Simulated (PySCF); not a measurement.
Excited-state calculation of C3H5GeN2OP

System: C3H5GeN2OP, SMILES O=Cc1pcn[n]1[GeH3].
Method: TDDFT KT3/6-311G**, vertical, gas phase, core orbitals frozen in the response (PySCF 2.14.0).

The geometry comes from this level: GFN2-xTB. It belongs to a series of runs on one base structure; here: KT3/6-311G**; 3 states; grid level 4; damp 0.3.

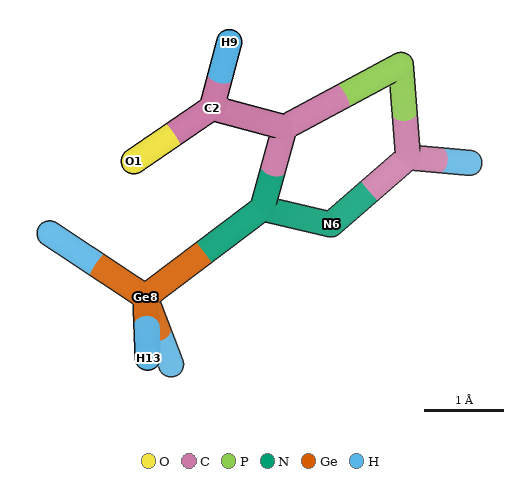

**Figure 1.** The structure (stick view, seen at a tilt; atoms are numbered from 1 in the order of the input). Sticks mark near contacts.

**Input**
```
{"job": {"kind": "uv", "xc": "KT3", "basis": "6-311G**", "nstates": 3, "ntriplets": 2, "tda": false, "grid": 4, "scf": {"damp": 0.3}}, "charge": 0, "multiplicity": 1}
O     -1.843902     1.283992     0.423690
C     -0.731632     1.776101     0.347153
C      0.425993     0.981077     0.087148
P      2.108716     1.412186    -0.063265
C      2.374377    -0.300911    -0.333355
N      1.299702    -1.052361    -0.305365
N      0.219800    -0.351941    -0.074224
Ge    -1.422981    -1.263510    -0.012167
H     -0.572710     2.857548     0.475205
H      3.326798    -0.767988    -0.516198
H     -2.283953    -0.774204    -1.123403
H     -0.906661    -2.648269    -0.278894
H     -1.997935    -1.151233     1.355947
```

The first line tells a small driver script what to run in PySCF; the rest is the geometry in Å.

Machine: 1 CPU thread, shared host.

Run as:
```bash
OMP_NUM_THREADS=1 python <driver script> task.json out
```

**What the program printed**
```
damping 0.30 in the first 6 cycles
final grid: 307640 points
cycle   1  E = -2735.3810163823  dE = -3.283e-01  |g| = 1.640e+00  |ddm| = 3.371e+00
cycle   2  E = -2735.0318761570  dE =  3.491e-01  |g| = 1.590e+00  |ddm| = 2.155e+00
cycle   3  E = -2734.7120618069  dE =  3.198e-01  |g| = 2.068e+00  |ddm| = 2.814e+00
cycle   4  E = -2731.3137003584  dE =  3.398e+00  |g| = 3.375e+00  |ddm| = 4.033e+00
cycle   5  E = -2719.8656969583  dE =  1.145e+01  |g| = 7.113e+00  |ddm| = 1.719e+01
cycle   6  E = -2519.7032555825  dE =  2.002e+02  |g| = 1.894e+01  |ddm| = 2.556e+01
cycle   7  E = -2241.9774196366  dE =  2.777e+02  |g| = 2.739e+01  |ddm| = 6.700e+01
cycle   8  E = -2632.2972223582  dE = -3.903e+02  |g| = 1.660e+01  |ddm| = 6.389e+01
cycle   9  E = -2689.4314785843  dE = -5.713e+01  |g| = 1.114e+01  |ddm| = 3.261e+01
cycle  10  E = -2661.3484506722  dE =  2.808e+01  |g| = 1.181e+01  |ddm| = 7.740e+01
cycle  11  E = -2722.4926324228  dE = -6.114e+01  |g| = 5.188e+00  |ddm| = 7.656e+01
cycle  12  E = -2708.9355795018  dE =  1.356e+01  |g| = 8.773e+00  |ddm| = 1.550e+01
cycle  13  E = -2732.6418977134  dE = -2.371e+01  |g| = 2.625e+00  |ddm| = 1.145e+01
cycle  14  E = -2732.4342169647  dE =  2.077e-01  |g| = 2.791e+00  |ddm| = 2.688e+00
cycle  15  E = -2735.3961894658  dE = -2.962e+00  |g| = 8.592e-01  |ddm| = 2.802e+00
cycle  16  E = -2735.3370720993  dE =  5.912e-02  |g| = 1.017e+00  |ddm| = 1.554e+00
cycle  17  E = -2735.5238631477  dE = -1.868e-01  |g| = 3.602e-01  |ddm| = 8.292e-01
cycle  18  E = -2735.5547558050  dE = -3.089e-02  |g| = 1.170e-01  |ddm| = 3.086e-01
cycle  19  E = -2735.5549683984  dE = -2.126e-04  |g| = 1.148e-01  |ddm| = 2.028e-01
cycle  20  E = -2735.5579483245  dE = -2.980e-03  |g| = 6.719e-02  |ddm| = 1.674e-01
cycle  21  E = -2735.5590354679  dE = -1.087e-03  |g| = 1.565e-02  |ddm| = 5.830e-02
cycle  22  E = -2735.5590801926  dE = -4.472e-05  |g| = 9.360e-03  |ddm| = 1.952e-02
cycle  23  E = -2735.5591003449  dE = -2.015e-05  |g| = 2.607e-03  |ddm| = 8.773e-03
cycle  24  E = -2735.5591025052  dE = -2.160e-06  |g| = 4.851e-04  |ddm| = 3.416e-03
cycle  25  E = -2735.5591025656  dE = -6.040e-08  |g| = 1.669e-04  |ddm| = 6.352e-04
cycle  26  E = -2735.5591025691  dE = -3.544e-09  |g| = 1.032e-04  |ddm| = 2.063e-04
cycle  27  E = -2735.5591025716  dE = -2.420e-09  |g| = 3.780e-05  |ddm| = 1.130e-04
cycle  28  E = -2735.5591025717  dE = -1.660e-10  |g| = 2.856e-05  |ddm| = 5.474e-05
converged SCF energy = -2735.5591025717

Static polarisability (au): isotropic 97.520, principal 57.103 103.851 131.607

Singlet excitations
state   eV       nm        f      main configurations
  1   3.4611    358.2   0.00128   H-1->L 1.00
  2   3.7195    333.3   0.00221   H-2->L 1.00
  3   4.0831    303.7   0.07506   H->L 0.74, H-3->L 0.20

Triplet excitations (Tamm-Dancoff, eV): 2.9042 3.0932
```

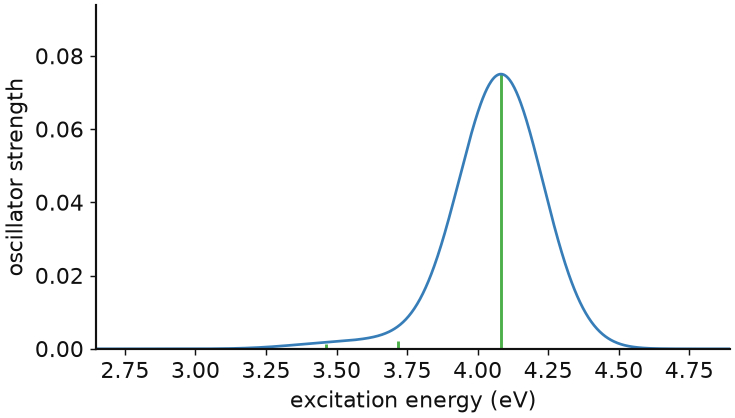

**Figure 2.** Computed excitations as sticks (degenerate states added up, dark ones marked on the axis), with a Gaussian envelope of 0.35 eV full width at half maximum, scaled to the tallest. Of the 3 states the lowest lies at 3.46 eV (f = 0.001); the strongest line is at 4.08 eV, or 304 nm (f = 0.075).

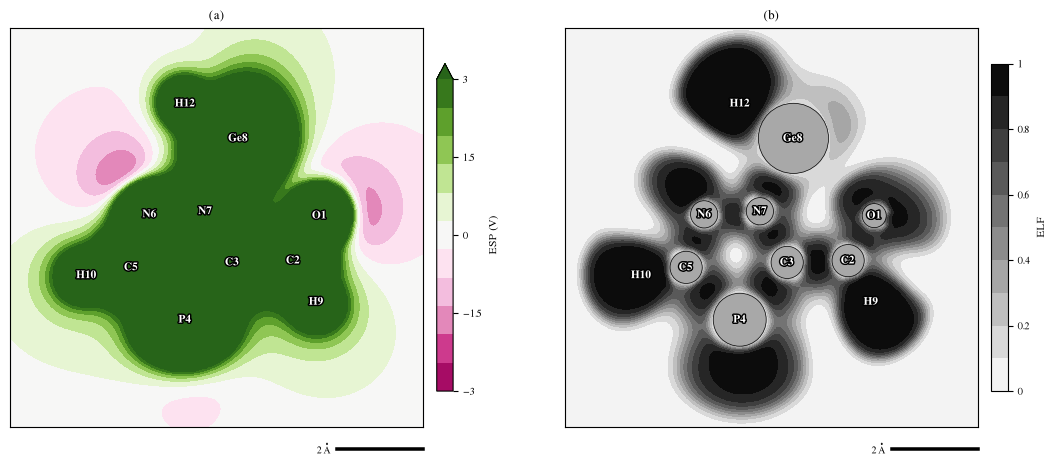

**Figure 3.** (a) electrostatic potential; (b) electron localisation function on the plane of atoms C3, N7 and Ge8. Grey discs, where drawn, cover atomic cores. Atoms in the plane: O, C, P, N, Ge and H. C–O (1.22 Å): the ELF peaks at about 0.85 between the atoms (a multiple bond by its length, whose ELF region spreads away from the axis). C–N (1.31 Å): the ELF peaks at about 0.90 between the atoms; a double or triple bond.

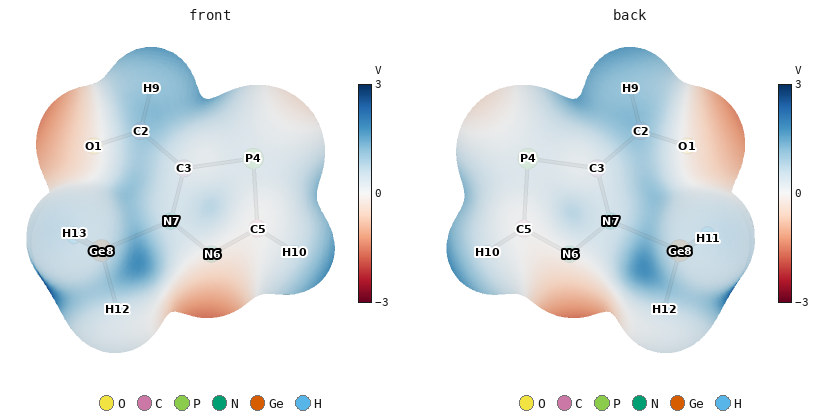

**Figure 4.** The electrostatic potential painted on the density surface at 0.004 e/bohr³, seen face on and from behind; the colour scale runs from red (negative) to blue (positive).

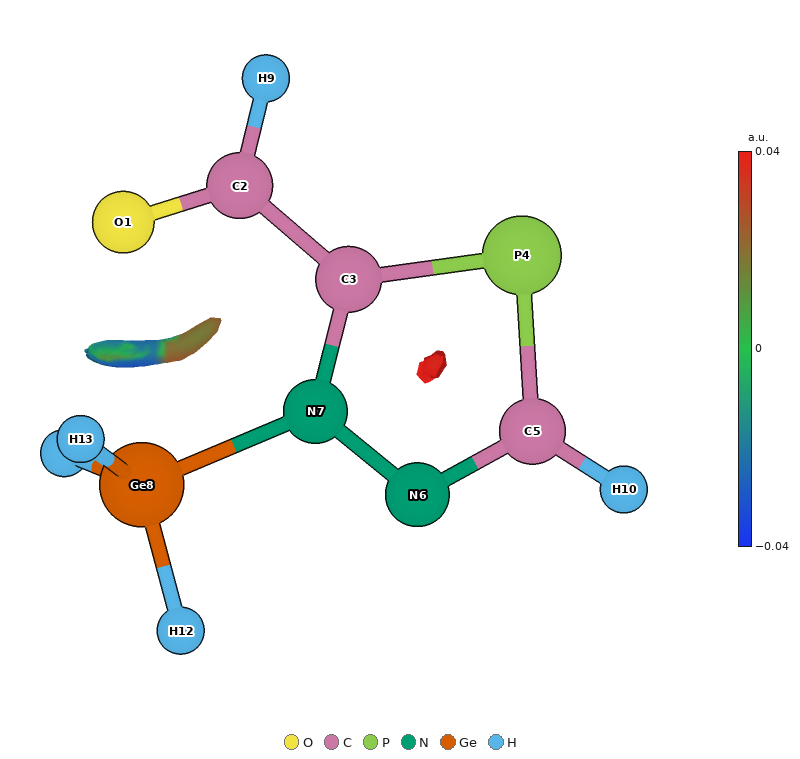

**Figure 5.** Non-covalent interaction (NCI) plot: the surface where the reduced density gradient is 0.4, for densities under 0.05 a.u., coloured by sign(λ₂)ρ; seen face on.

**Summary**

| quantity | value |
| --- | --- |
| outcome | converged |
| total energy | −2735.559103 hartree |
| HOMO | −6.54 eV |
| LUMO | −3.18 eV |
| dipole moment | 0.09 D |
| mean polarisability | 97.52 a.u. |
| lowest singlet excitation | 3.46 eV |
| wall time | 2 min |
| peak memory | 0.73 GiB |

**Notes**

Settings chosen away from the usual ones: KT3/6-311G**; 3 states; grid level 4; damp 0.3. Spin–orbit coupling is left out, which matters for the heavy atoms.

Hardware used: one thread of Arm Neoverse V1. The machine was shared with other jobs.
